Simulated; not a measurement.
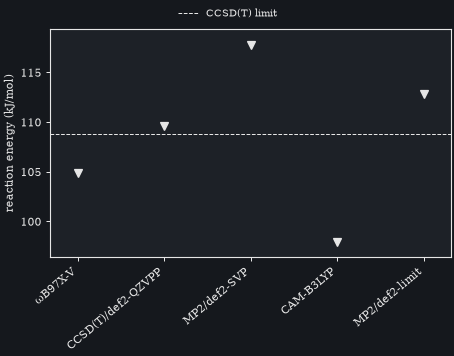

Electronic reaction energy of NaI ([Na][I]) + HF (F) → NaF ([F][Na]) + HI (I) (SMILES in brackets) at several levels (functionals in def2-TZVPP unless a basis is named), isolated molecules at PBE0-D4 triple-zeta geometries, minima by their frequencies, no zero-point or thermal terms. The line is frozen-core CCSD(T) at the basis limit (MP2 extrapolated from triple and quadruple zeta, plus CCSD(T) less MP2 in a smaller set). No dispersion term is added to CAM-B3LYP. The distance of CCSD(T)/def2-QZVPP and MP2/def2-SVP to the limit includes basis error. Core potentials past Kr.

Which level comes closest to the line (CCSD(T) limit), and which misses most?

Closest CCSD(T)/def2-QZVPP (109.6 kJ/mol), against 108.8 kJ/mol; farthest CAM-B3LYP (98.0 kJ/mol).

Give the values.

| level | kJ/mol | less CCSD(T) limit |
| --- | --- | --- |
| ωB97X-V | 104.9 | −3.9 |
| CCSD(T)/def2-QZVPP | 109.6 | 0.8 |
| MP2/def2-SVP | 117.8 | 8.9 |
| CAM-B3LYP | 98.0 | −10.9 |
| MP2/def2-limit | 112.8 | 4.0 |
| CCSD(T) limit | 108.8 | 0.0 |

Note: outer-core shells are correlated without core-valence functions, which makes the correlated values less sure; spin-orbit coupling is left out, and with I it can shift these values.
